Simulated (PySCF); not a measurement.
**C4H7F: NMR shifts at several levels of theory**

How much do the NMR shifts of C4H7F (`C=C[C@H](C)F`) depend on the level of theory, and what does each level cost?

Programs: PySCF 2.14.0, with density-fitted response routines of our own. Each step states its level of theory. These are calculated values for one molecule in the gas phase, unless marked as measured. Atoms are numbered from 0 throughout.

**1. The starting structure**

12 atoms, charge 0, multiplicity 1; geometry from: GFN2-xTB. The atoms were then displaced at random by about 0.01 Å, so the start is not that level's minimum.

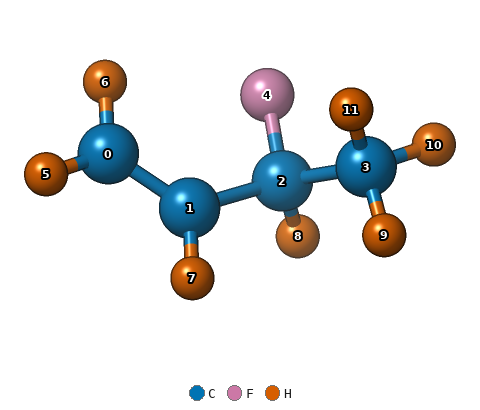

As it starts; carbon blue, fluorine pink, hydrogen orange, atoms numbered.

**2. Geometry optimisation at PBE0-D3(BJ)/def2-SVP**

What the job is given:

```
{"job": {"xc": "PBE0", "basis": "def2-SVP", "d3": "d3bj", "grid": 1, "shake": 0.01, "kind": "geom"}, "charge": 0, "multiplicity": 1}
C      1.942440     0.371670    -0.072760
C      0.868270    -0.380110    -0.288420
C     -0.401920    -0.355320     0.526540
C     -1.547420     0.123710    -0.284970
F     -0.237070     0.475570     1.616870
H      2.793010     0.352900    -0.704080
H      1.953550     1.101900     0.735720
H      0.862470    -1.083170    -1.103690
H     -0.577880    -1.346590     0.973350
H     -1.762000    -0.563640    -1.096670
H     -2.474770     0.157700     0.357120
H     -1.378980     1.117120    -0.668030
```

Run with:

```bash
OMP_NUM_THREADS=1 python probes_run.py task.json out
```

This one command runs all jobs of the session in turn.

The log of the run:

```text
step   0  E = -255.97889073  max force = 0.035446
step   1  E = -255.98260164  max force = 0.005865
step   2  E = -255.98267461  max force = 0.002264
step   3  E = -255.98269195  max force = 0.002014
step   4  E = -255.98272998  max force = 0.000313
step   5  E = -255.98273398  max force = 0.000260
optimisation converged
```

Wall time 20 s (1 thread of Arm Neoverse V2, shared host); peak memory 0.43 GiB.

The steps of the relaxation:

```
step  energy from step 0 (eV)  largest force component (eV/Å)
   0                   0.0000                          1.8227
   1                  -0.1010                          0.3016
   2                  -0.1030                          0.1164
   3                  -0.1034                          0.1036
   4                  -0.1045                          0.0161
   5                  -0.1046                          0.0134
```

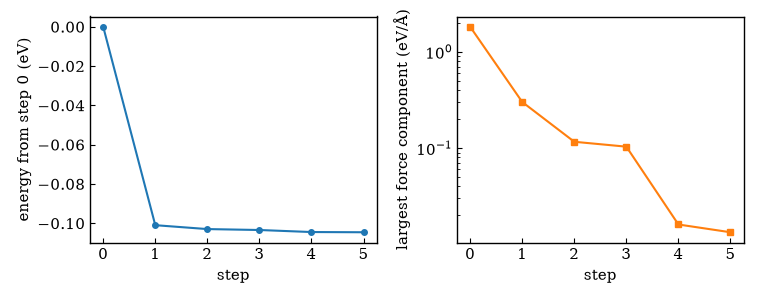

Energy and force, step by step.

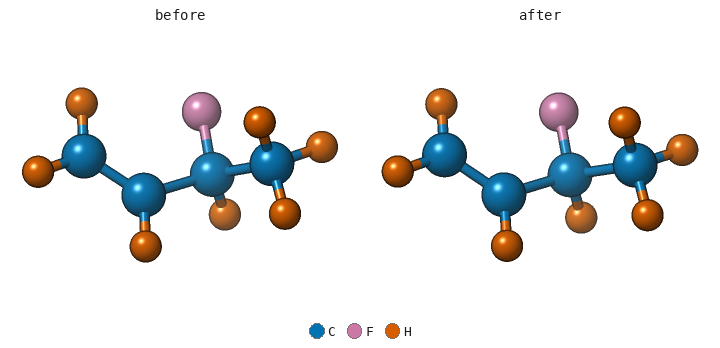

Before and after, at one scale.

Distances of close pairs at the start and the end, largest changes first:

```
  bond  before (Å)  after (Å)  change (Å)
 C0–H5       1.059      1.093      +0.033
 C2–C3       1.483      1.516      +0.033
C3–H10       1.128      1.099      -0.029
C3–H11       1.078      1.100      +0.022
 C1–H7       1.077      1.097      +0.020
 C3–H9       1.085      1.100      +0.015
 C1–C2       1.509      1.497      -0.012
 C2–H8       1.101      1.108      +0.006
```

The next job starts from the end point, and lists it.

```
                         at the end point                value
  point group (found at 0.08 Å tolerance)                   C1
rotational constants (GHz, main isotopes)  8.129, 4.076, 3.067
                        dipole moment (D)                 1.69
```

**3. Shielding tensors: PBE0/pcSseg-2**

What the job is given:

```
{"job": {"kind": "nmr", "xc": "PBE0", "basis": "pcSseg-2", "pop": false}, "charge": 0, "multiplicity": 1}
C      1.871841     0.374227    -0.106455
C      0.806827    -0.393842    -0.325422
C     -0.417889    -0.401444     0.536268
C     -1.662481     0.030387    -0.213566
F     -0.242921     0.431679     1.620722
H      2.739558     0.350174    -0.770187
H      1.902914     1.048039     0.753132
H      0.776319    -1.075451    -1.183863
H     -0.566364    -1.424398     0.933992
H     -1.864686    -0.647340    -1.056110
H     -2.533140     0.021955     0.457573
H     -1.527650     1.047887    -0.609340
```

Level: GIAO PBE0/pcSseg-2 NMR shielding, non-relativistic, gas phase.

The log of the run:

```text
coarse grid: 9776 points
cycle   1  E = -256.2081406941  dE =  3.793e-01  |g| = 5.451e-01  |ddm| = 2.179e+00
cycle   2  E = -256.1727805649  dE =  3.536e-02  |g| = 7.392e-01  |ddm| = 8.159e-01
cycle   3  E = -256.2639548064  dE = -9.117e-02  |g| = 9.188e-02  |ddm| = 4.904e-01
cycle   4  E = -256.2654246294  dE = -1.470e-03  |g| = 3.392e-02  |ddm| = 6.926e-02
cycle   5  E = -256.2656741880  dE = -2.496e-04  |g| = 1.067e-02  |ddm| = 2.715e-02
cycle   6  E = -256.2656983637  dE = -2.418e-05  |g| = 3.381e-03  |ddm| = 8.152e-03
cycle   7  E = -256.2657009608  dE = -2.597e-06  |g| = 2.435e-04  |ddm| = 2.199e-03
final grid: 94040 points
cycle   8  E = -256.2673861848  dE = -9.128e-05  |g| = 6.904e-03  |ddm| = 4.137e-02
cycle   9  E = -256.2673819433  dE =  4.242e-06  |g| = 8.435e-03  |ddm| = 9.663e-03
cycle  10  E = -256.2673975525  dE = -1.561e-05  |g| = 1.263e-03  |ddm| = 5.247e-03
cycle  11  E = -256.2673978023  dE = -2.499e-07  |g| = 4.047e-04  |ddm| = 9.303e-04
cycle  12  E = -256.2673978340  dE = -3.166e-08  |g| = 1.168e-04  |ddm| = 2.823e-04
cycle  13  E = -256.2673978369  dE = -2.896e-09  |g| = 3.533e-05  |ddm| = 9.266e-05
cycle  14  E = -256.2673978372  dE = -2.651e-10  |g| = 3.747e-06  |ddm| = 2.676e-05
converged SCF energy = -256.2673978372

GIAO shielding tensors (ppm)
atom      isotropic    diamagn.    paramagn.     s11        s22        s33       span
  0 C       61.959     252.457    -190.497    -56.115     66.497    175.497    231.612
  1 C       32.101     257.255    -225.154    -94.797     49.407    141.693    236.490
  2 C       91.250     236.083    -144.833     59.439     75.253    139.058     79.619
  3 C      160.404     243.236     -82.832    145.259    153.730    182.222     36.963
  4 F      383.261     469.932     -86.671    357.960    371.231    420.592     62.632
  5 H       25.818      29.634      -3.817     23.249     25.225     28.978      5.729
  6 H       25.465      31.295      -5.829     22.241     24.146     30.008      7.767
  7 H       25.060      32.052      -6.992     22.827     24.600     27.754      4.927
  8 H       26.155      28.958      -2.802     23.590     25.381     29.495      5.904
  9 H       30.128      29.823       0.305     26.420     28.091     35.873      9.453
 10 H       29.691      28.653       1.038     26.134     27.493     35.445      9.311
 11 H       30.157      30.154       0.003     27.118     28.835     34.518      7.401
```

It took 32 s on 1 thread of Arm Neoverse V2, shared host; peak memory 1 GiB.

Shifts follow as δ = σ(reference) − σ, with reference shieldings (ppm) from runs at the same level and on the same kind of geometry: 1H TMS 31.25, 13C TMS 184.1, 19F CFCl3 175.8. The references are single molecules in the gas phase, so shifts against H2O, NH3, PH3, H3PO4 or CFCl3 are not on the usual liquid scales and can be off by tens of ppm. Atoms listed in one row are averaged.

```
       atoms                                environment  σ (ppm)  δ (ppm)
          C1                                  alkene CH     32.1    152.0
          C0                       terminal =CH2 carbon     62.0    122.2
          C2                 allylic sp3 CH bonded to F     91.3     92.9
          C3                              methyl carbon    160.4     23.7
          H7                   hydrogen on an alkene CH    25.06     6.18
          H6         hydrogen on a terminal =CH2 carbon    25.47     5.78
          H5         hydrogen on a terminal =CH2 carbon    25.82     5.43
          H8  hydrogen on an allylic sp3 CH bonded to F    26.16     5.09
H9, H10, H11                hydrogen on a methyl carbon    29.99     1.25
          F4                  fluorine on an sp3 carbon    383.3   -207.5
```

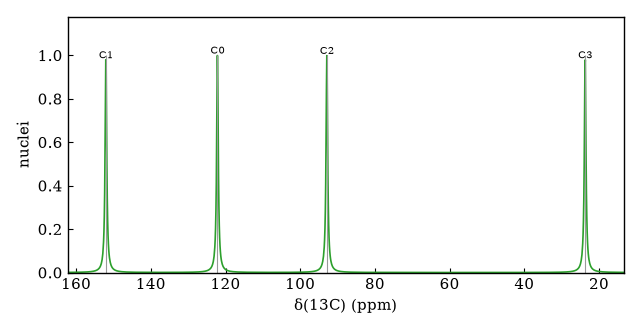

13C lines at the computed shifts, without couplings. Lines are broadened to a width of 0.51 ppm (Lorentzian).

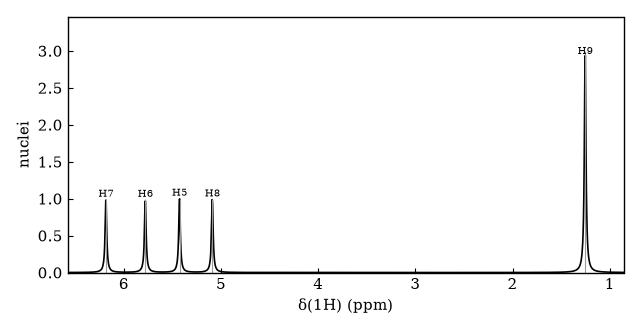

1H lines at the computed shifts, without couplings. Lines are broadened to a width of 0.02 ppm (Lorentzian).

**4. Nuclear shieldings: mPW1PW91/pcSseg-2**

Settings changed since step 3:

```diff
@@ -1,2 +1,2 @@
-{"job": {"kind": "nmr", "xc": "PBE0", "basis": "pcSseg-2", "pop": false}, "charge": 0, "multiplicity": 1}
+{"job": {"kind": "nmr", "xc": "mPW1PW91", "basis": "pcSseg-2", "pop": false}, "charge": 0, "multiplicity": 1}
 C      1.871841     0.374227    -0.106455
```

Level: GIAO mPW1PW91/pcSseg-2 NMR shielding, non-relativistic, gas phase.

The log of the run:

```text
coarse grid: 9776 points
cycle   1  E = -256.4365171093  dE =  3.791e-01  |g| = 5.586e-01  |ddm| = 2.169e+00
cycle   2  E = -256.3991793096  dE =  3.734e-02  |g| = 7.596e-01  |ddm| = 8.200e-01
cycle   3  E = -256.4943798417  dE = -9.520e-02  |g| = 9.351e-02  |ddm| = 4.968e-01
cycle   4  E = -256.4959177014  dE = -1.538e-03  |g| = 3.396e-02  |ddm| = 7.051e-02
cycle   5  E = -256.4961672073  dE = -2.495e-04  |g| = 1.105e-02  |ddm| = 2.736e-02
cycle   6  E = -256.4961934678  dE = -2.626e-05  |g| = 3.374e-03  |ddm| = 8.360e-03
cycle   7  E = -256.4961960631  dE = -2.595e-06  |g| = 2.461e-04  |ddm| = 2.208e-03
final grid: 94040 points
cycle   8  E = -256.4975892650  dE = -8.515e-05  |g| = 5.422e-03  |ddm| = 3.564e-02
cycle   9  E = -256.4975868357  dE =  2.429e-06  |g| = 6.574e-03  |ddm| = 7.551e-03
cycle  10  E = -256.4975961675  dE = -9.332e-06  |g| = 9.864e-04  |ddm| = 4.014e-03
cycle  11  E = -256.4975963078  dE = -1.403e-07  |g| = 3.823e-04  |ddm| = 7.560e-04
cycle  12  E = -256.4975963359  dE = -2.816e-08  |g| = 1.009e-04  |ddm| = 2.626e-04
cycle  13  E = -256.4975963381  dE = -2.195e-09  |g| = 3.079e-05  |ddm| = 8.054e-05
cycle  14  E = -256.4975963383  dE = -2.021e-10  |g| = 3.098e-06  |ddm| = 2.289e-05
converged SCF energy = -256.4975963383

GIAO shielding tensors (ppm)
atom      isotropic    diamagn.    paramagn.     s11        s22        s33       span
  0 C       61.205     252.656    -191.450    -57.198     66.120    174.695    231.893
  1 C       31.661     256.966    -225.305    -95.396     49.155    141.224    236.620
  2 C       90.596     236.240    -145.644     58.739     74.644    138.406     79.667
  3 C      159.785     243.538     -83.752    144.771    153.214    181.372     36.601
  4 F      384.111     470.093     -85.982    359.134    372.524    420.674     61.540
  5 H       25.882      29.615      -3.733     23.317     25.291     29.037      5.719
  6 H       25.525      31.314      -5.788     22.300     24.199     30.077      7.776
  7 H       25.141      32.067      -6.926     22.921     24.670     27.832      4.911
  8 H       26.219      28.951      -2.732     23.675     25.446     29.537      5.862
  9 H       30.181      29.840       0.342     26.489     28.159     35.896      9.407
 10 H       29.742      28.644       1.097     26.201     27.564     35.460      9.259
 11 H       30.194      30.176       0.018     27.157     28.889     34.536      7.379
```

Run time: 32 s. Hardware: 1 thread of Arm Neoverse V2, shared host; peak memory 1 GiB.

Key values: δ C1 151.9, C0 122.3, C2 92.9, C3 23.7, H7 6.15, H6 5.77 ppm.

**5. NMR shieldings: WP04/pcSseg-2**

Settings changed since step 4:

```diff
@@ -1,2 +1,2 @@
-{"job": {"kind": "nmr", "xc": "mPW1PW91", "basis": "pcSseg-2", "pop": false}, "charge": 0, "multiplicity": 1}
+{"job": {"kind": "nmr", "xc": "WP04", "basis": "pcSseg-2", "pop": false}, "charge": 0, "multiplicity": 1}
 C      1.871841     0.374227    -0.106455
```

With the program's defaults for keys left out, this is: GIAO WP04/pcSseg-2 NMR shielding, non-relativistic, gas phase.

The log of the run:

```text
coarse grid: 9776 points
cycle   1  E = -262.1892012941  dE =  3.192e-01  |g| = 8.911e-01  |ddm| = 2.123e+00
cycle   2  E = -262.0272006239  dE =  1.620e-01  |g| = 1.340e+00  |ddm| = 1.448e+00
cycle   3  E = -262.3254370960  dE = -2.982e-01  |g| = 1.820e-01  |ddm| = 1.021e+00
cycle   4  E = -262.3314542773  dE = -6.017e-03  |g| = 5.795e-02  |ddm| = 1.326e-01
cycle   5  E = -262.3320602609  dE = -6.060e-04  |g| = 3.122e-02  |ddm| = 5.067e-02
cycle   6  E = -262.3322938791  dE = -2.336e-04  |g| = 5.776e-03  |ddm| = 2.065e-02
cycle   7  E = -262.3323017579  dE = -7.879e-06  |g| = 8.298e-04  |ddm| = 4.464e-03
final grid: 94040 points
cycle   8  E = -262.3386783376  dE = -1.525e-04  |g| = 8.827e-03  |ddm| = 5.944e-02
cycle   9  E = -262.3386644140  dE =  1.392e-05  |g| = 1.234e-02  |ddm| = 1.203e-02
cycle  10  E = -262.3386951597  dE = -3.075e-05  |g| = 1.732e-03  |ddm| = 6.973e-03
cycle  11  E = -262.3386955791  dE = -4.194e-07  |g| = 7.035e-04  |ddm| = 1.312e-03
cycle  12  E = -262.3386956665  dE = -8.746e-08  |g| = 3.106e-04  |ddm| = 5.206e-04
cycle  13  E = -262.3386956900  dE = -2.346e-08  |g| = 5.432e-05  |ddm| = 2.166e-04
cycle  14  E = -262.3386956906  dE = -6.082e-10  |g| = 7.008e-06  |ddm| = 3.738e-05
converged SCF energy = -262.3386956906

GIAO shielding tensors (ppm)
atom      isotropic    diamagn.    paramagn.     s11        s22        s33       span
  0 C       50.047     253.320    -203.272    -68.142     56.305    161.979    230.120
  1 C       23.633     256.251    -232.618   -101.247     41.716    130.429    231.676
  2 C       75.863     237.263    -161.399     42.110     60.133    125.347     83.237
  3 C      147.701     242.829     -95.128    133.107    141.171    168.826     35.719
  4 F      381.719     473.948     -92.229    364.543    370.482    410.132     45.590
  5 H       26.446      29.914      -3.468     24.021     25.869     29.448      5.427
  6 H       26.066      31.724      -5.658     22.920     24.719     30.559      7.639
  7 H       25.865      32.276      -6.411     23.796     25.315     28.483      4.687
  8 H       26.646      29.269      -2.623     24.356     25.899     29.682      5.326
  9 H       30.502      30.281       0.221     27.079     28.644     35.783      8.704
 10 H       30.042      28.898       1.144     26.765     28.083     35.277      8.512
 11 H       30.416      30.784      -0.368     27.570     29.254     34.424      6.854
```

Run time: 33 s. Hardware: 1 thread of Arm Neoverse V2, shared host; peak memory 1 GiB.

This run: δ C1 148.5, C0 122.1, C2 96.2, C3 24.4, H7 5.75, H6 5.55 ppm.

**6. Shielding tensors: B97-2/pcSseg-2**

Settings changed since step 5:

```diff
@@ -1,2 +1,2 @@
-{"job": {"kind": "nmr", "xc": "WP04", "basis": "pcSseg-2", "pop": false}, "charge": 0, "multiplicity": 1}
+{"job": {"kind": "nmr", "xc": "B97-2", "basis": "pcSseg-2", "pop": false}, "charge": 0, "multiplicity": 1}
 C      1.871841     0.374227    -0.106455
```

Level: GIAO B97-2/pcSseg-2 NMR shielding, non-relativistic, gas phase.

The log of the run:

```text
coarse grid: 9776 points
cycle   1  E = -256.4093285834  dE =  3.585e-01  |g| = 5.788e-01  |ddm| = 2.183e+00
cycle   2  E = -256.3602084324  dE =  4.912e-02  |g| = 8.163e-01  |ddm| = 8.964e-01
cycle   3  E = -256.4706920101  dE = -1.105e-01  |g| = 1.001e-01  |ddm| = 5.644e-01
cycle   4  E = -256.4725358686  dE = -1.844e-03  |g| = 3.510e-02  |ddm| = 7.627e-02
cycle   5  E = -256.4727993420  dE = -2.635e-04  |g| = 1.271e-02  |ddm| = 2.848e-02
cycle   6  E = -256.4728354685  dE = -3.613e-05  |g| = 3.353e-03  |ddm| = 9.404e-03
cycle   7  E = -256.4728380697  dE = -2.601e-06  |g| = 2.798e-04  |ddm| = 2.309e-03
final grid: 94040 points
cycle   8  E = -256.4711222546  dE = -1.036e-04  |g| = 5.705e-03  |ddm| = 5.333e-02
cycle   9  E = -256.4711188560  dE =  3.399e-06  |g| = 7.428e-03  |ddm| = 8.102e-03
cycle  10  E = -256.4711269005  dE = -8.044e-06  |g| = 7.102e-04  |ddm| = 4.524e-03
cycle  11  E = -256.4711269638  dE = -6.333e-08  |g| = 3.554e-04  |ddm| = 6.005e-04
cycle  12  E = -256.4711269933  dE = -2.951e-08  |g| = 9.968e-05  |ddm| = 2.755e-04
cycle  13  E = -256.4711269956  dE = -2.232e-09  |g| = 2.955e-05  |ddm| = 7.510e-05
cycle  14  E = -256.4711269958  dE = -2.160e-10  |g| = 2.970e-06  |ddm| = 2.010e-05
converged SCF energy = -256.4711269958

GIAO shielding tensors (ppm)
atom      isotropic    diamagn.    paramagn.     s11        s22        s33       span
  0 C       64.105     252.928    -188.823    -50.920     69.153    174.081    225.001
  1 C       34.902     257.470    -222.568    -88.859     52.262    141.304    230.163
  2 C       91.205     236.929    -145.723     59.645     75.551    138.420     78.775
  3 C      159.689     243.582     -83.893    145.012    152.986    181.068     36.056
  4 F      383.433     470.606     -87.173    360.351    371.035    418.913     58.562
  5 H       25.996      29.693      -3.697     23.459     25.402     29.126      5.667
  6 H       25.634      31.475      -5.841     22.493     24.304     30.104      7.611
  7 H       25.243      32.271      -7.028     23.078     24.787     27.863      4.786
  8 H       26.275      29.034      -2.759     23.757     25.500     29.568      5.812
  9 H       30.232      29.937       0.295     26.584     28.242     35.870      9.287
 10 H       29.797      28.601       1.197     26.301     27.643     35.449      9.147
 11 H       30.256      30.382      -0.126     27.268     28.968     34.532      7.264
```

Wall time 32 s (1 thread of Arm Neoverse V2, shared host); peak memory 1 GiB.

This run: δ C1 148.6, C0 119.4, C2 92.3, C3 23.8, H7 6.12, H6 5.73 ppm.

**7. NMR shieldings: BHandHLYP/pcSseg-2**

Settings changed since step 6:

```diff
@@ -1,2 +1,2 @@
-{"job": {"kind": "nmr", "xc": "B97-2", "basis": "pcSseg-2", "pop": false}, "charge": 0, "multiplicity": 1}
+{"job": {"kind": "nmr", "xc": "BHandHLYP", "basis": "pcSseg-2", "pop": false}, "charge": 0, "multiplicity": 1}
 C      1.871841     0.374227    -0.106455
```

Method: GIAO BHandHLYP/pcSseg-2 NMR shielding, non-relativistic, gas phase.

The log of the run:

```text
coarse grid: 9776 points
cycle   1  E = -256.3592883244  dE =  4.887e-01  |g| = 5.357e-01  |ddm| = 2.157e+00
cycle   2  E = -256.3638207068  dE = -4.532e-03  |g| = 5.778e-01  |ddm| = 5.981e-01
cycle   3  E = -256.4148260494  dE = -5.101e-02  |g| = 5.871e-02  |ddm| = 3.050e-01
cycle   4  E = -256.4153458736  dE = -5.198e-04  |g| = 2.878e-02  |ddm| = 4.625e-02
cycle   5  E = -256.4155376843  dE = -1.918e-04  |g| = 5.675e-03  |ddm| = 2.437e-02
cycle   6  E = -256.4155445179  dE = -6.834e-06  |g| = 2.046e-03  |ddm| = 4.602e-03
final grid: 94040 points
cycle   7  E = -256.4196665961  dE = -3.585e-05  |g| = 3.213e-03  |ddm| = 2.891e-02
cycle   8  E = -256.4196660506  dE =  5.455e-07  |g| = 3.548e-03  |ddm| = 4.726e-03
cycle   9  E = -256.4196689490  dE = -2.898e-06  |g| = 3.634e-04  |ddm| = 2.323e-03
cycle  10  E = -256.4196689712  dE = -2.225e-08  |g| = 1.628e-04  |ddm| = 3.320e-04
cycle  11  E = -256.4196689769  dE = -5.694e-09  |g| = 1.603e-05  |ddm| = 1.228e-04
cycle  12  E = -256.4196689770  dE = -4.820e-11  |g| = 6.027e-06  |ddm| = 1.955e-05
converged SCF energy = -256.4196689770

GIAO shielding tensors (ppm)
atom      isotropic    diamagn.    paramagn.     s11        s22        s33       span
  0 C       61.159     251.093    -189.934    -62.947     71.260    175.165    238.112
  1 C       32.247     255.816    -223.568   -100.089     53.818    143.013    243.102
  2 C       94.300     233.726    -139.425     63.372     78.890    140.638     77.266
  3 C      160.026     240.300     -80.274    145.216    153.208    181.654     36.437
  4 F      395.679     470.461     -74.782    370.768    386.162    430.109     59.341
  5 H       26.056      29.884      -3.829     23.447     25.267     29.454      6.007
  6 H       25.675      31.220      -5.545     22.497     24.147     30.382      7.885
  7 H       25.408      32.059      -6.651     23.210     24.869     28.146      4.936
  8 H       26.553      29.143      -2.590     24.038     25.677     29.944      5.906
  9 H       30.333      29.868       0.465     26.637     28.286     36.076      9.439
 10 H       29.843      28.834       1.009     26.251     27.657     35.621      9.370
 11 H       30.292      29.994       0.298     27.211     28.985     34.679      7.468
```

It took 31 s on 1 thread of Arm Neoverse V2, shared host; peak memory 1 GiB.

This run: δ C1 152.0, C0 123.1, C2 90.0, C3 24.2, H7 6.04, H6 5.77 ppm.

**8. Nuclear shieldings: CAM-B3LYP/pcSseg-2**

Settings changed since step 7:

```diff
@@ -1,2 +1,2 @@
-{"job": {"kind": "nmr", "xc": "BHandHLYP", "basis": "pcSseg-2", "pop": false}, "charge": 0, "multiplicity": 1}
+{"job": {"kind": "nmr", "xc": "CAM-B3LYP", "basis": "pcSseg-2", "pop": false}, "charge": 0, "multiplicity": 1}
 C      1.871841     0.374227    -0.106455
```

Level: GIAO CAM-B3LYP/pcSseg-2 NMR shielding, non-relativistic, gas phase.

The log of the run:

```text
coarse grid: 9776 points
cycle   1  E = -256.3855066628  dE =  4.745e-01  |g| = 5.592e-01  |ddm| = 2.154e+00
cycle   2  E = -256.3713023836  dE =  1.420e-02  |g| = 6.932e-01  |ddm| = 6.721e-01
cycle   3  E = -256.4423581627  dE = -7.106e-02  |g| = 6.521e-02  |ddm| = 3.614e-01
cycle   4  E = -256.4430419187  dE = -6.838e-04  |g| = 2.629e-02  |ddm| = 4.837e-02
cycle   5  E = -256.4431963786  dE = -1.545e-04  |g| = 5.150e-03  |ddm| = 2.297e-02
cycle   6  E = -256.4432015487  dE = -5.170e-06  |g| = 2.175e-03  |ddm| = 4.423e-03
final grid: 94040 points
cycle   7  E = -256.4487314410  dE = -6.173e-05  |g| = 4.430e-03  |ddm| = 3.048e-02
cycle   8  E = -256.4487299457  dE =  1.495e-06  |g| = 5.221e-03  |ddm| = 5.890e-03
cycle   9  E = -256.4487356385  dE = -5.693e-06  |g| = 5.808e-04  |ddm| = 3.102e-03
cycle  10  E = -256.4487356898  dE = -5.130e-08  |g| = 2.395e-04  |ddm| = 4.902e-04
cycle  11  E = -256.4487357013  dE = -1.148e-08  |g| = 2.960e-05  |ddm| = 1.688e-04
cycle  12  E = -256.4487357014  dE = -1.362e-10  |g| = 1.297e-05  |ddm| = 3.138e-05
converged SCF energy = -256.4487357014

GIAO shielding tensors (ppm)
atom      isotropic    diamagn.    paramagn.     s11        s22        s33       span
  0 C       58.305     250.629    -192.324    -64.220     64.801    174.334    238.554
  1 C       27.629     255.518    -227.890   -103.968     47.165    139.689    243.656
  2 C       88.766     232.690    -143.925     56.107     71.943    138.247     82.141
  3 C      158.106     240.020     -81.914    142.319    150.966    181.033     38.714
  4 F      386.383     470.384     -84.002    360.571    375.938    422.639     62.068
  5 H       25.908      29.933      -4.025     23.338     25.285     29.102      5.764
  6 H       25.533      31.018      -5.485     22.300     24.188     30.110      7.810
  7 H       25.189      31.806      -6.617     22.917     24.732     27.917      5.000
  8 H       26.292      29.111      -2.818     23.747     25.547     29.583      5.836
  9 H       30.178      29.789       0.390     26.530     28.175     35.830      9.300
 10 H       29.730      29.054       0.676     26.222     27.589     35.380      9.158
 11 H       30.191      29.798       0.393     27.202     28.915     34.455      7.253
```

It took 41 s on 1 thread of Arm Neoverse V2, shared host; peak memory 1.2 GiB.

Key values: δ C1 154.9, C0 124.2, C2 93.8, C3 24.4, H7 6.15, H6 5.80 ppm.

(Part 1 of 2 ends here.)
